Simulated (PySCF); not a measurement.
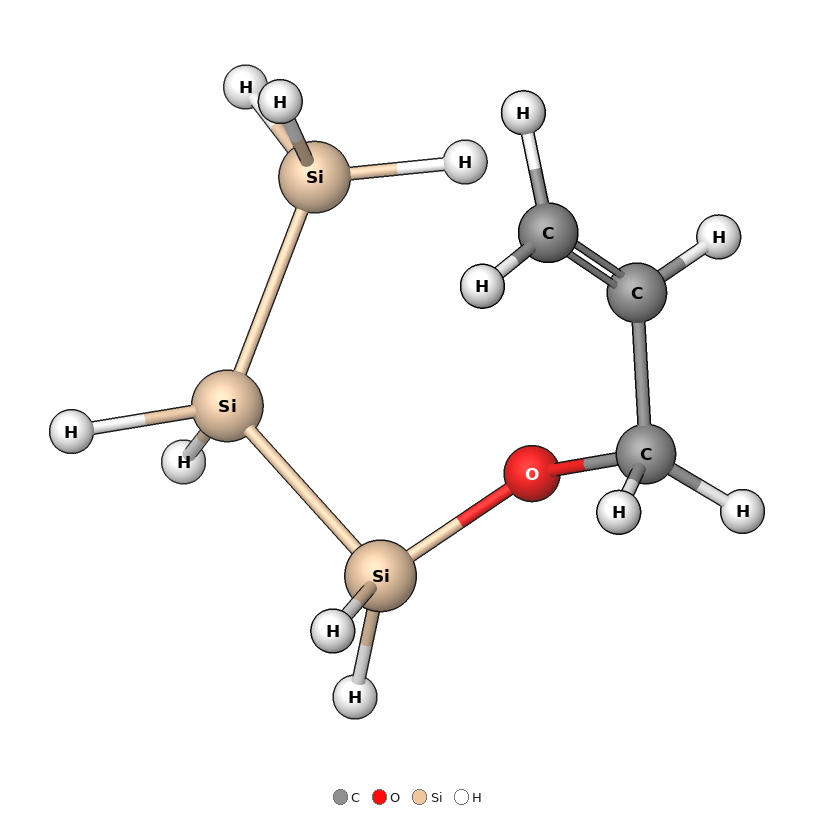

Geometry: a frame of a GFN2-xTB molecular-dynamics simulation, not a minimum. Properties computed with PBE0/pcSseg-1, gas phase (PySCF 2.14.0).

Question: What is the LUMO energy (Kohn–Sham orbital)?

Answer: −0.76 eV.

Question: What is the dipole moment?

Answer: 2.70 D.

Question: What is the HOMO energy (Kohn–Sham orbital)?

Answer: −7.42 eV.

Time and hardware: the PBE0/pcSseg-1 NMR shielding run behind this (19 atoms in its input) took 88 s (wall time) on one thread (processor not recorded).
